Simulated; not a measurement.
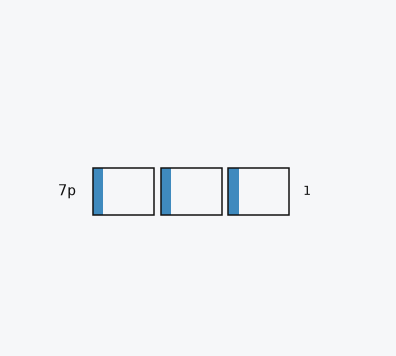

The outer shells as the input fills them: a box for each of the 2l + 1 orbitals, shaded by the share of the shell that is filled, with the electron count at the right.

## Atomic calculation, with input and output: He⁺

System: He⁺, configuration 7p1.
Method: non-relativistic Kohn-Sham, BLYP, spin-unpolarised, spherical densities, point nucleus (a radial solver).

## The input
```
Z 2
configuration 7p1
relativity non-relativistic
functional b88,lyp
spin unpolarised
nucleus point
```

Energies in input and log are in hartree, lengths in bohr.

Hardware: 1 CPU thread, shared host.

## Log
```
7p      1   1.0000          -0.03965040
Etot -0.048488604818614875
Ekin 0.035309512179253294
Encl -0.07502239783840473
Eh 0.012859107857909695
Exc -0.021634827017373136
err 0.005486767716798569
it 170
```

## Outcome

| quantity | value |
| --- | --- |
| outcome | not converged |
| total energy | −0.048489 hartree |
| kinetic energy | 0.035310 hartree |
| electron–nucleus energy | −0.075022 hartree |
| Hartree energy | 0.012859 hartree |
| exchange–correlation energy | −0.021635 hartree |
| SCF iterations | 170 |

## What went wrong

The run did not meet its convergence test in 170 iterations, so its last values are not results. This is an excited configuration.

The run behind this lasted 0.32 s of wall time on one thread (processor not recorded).
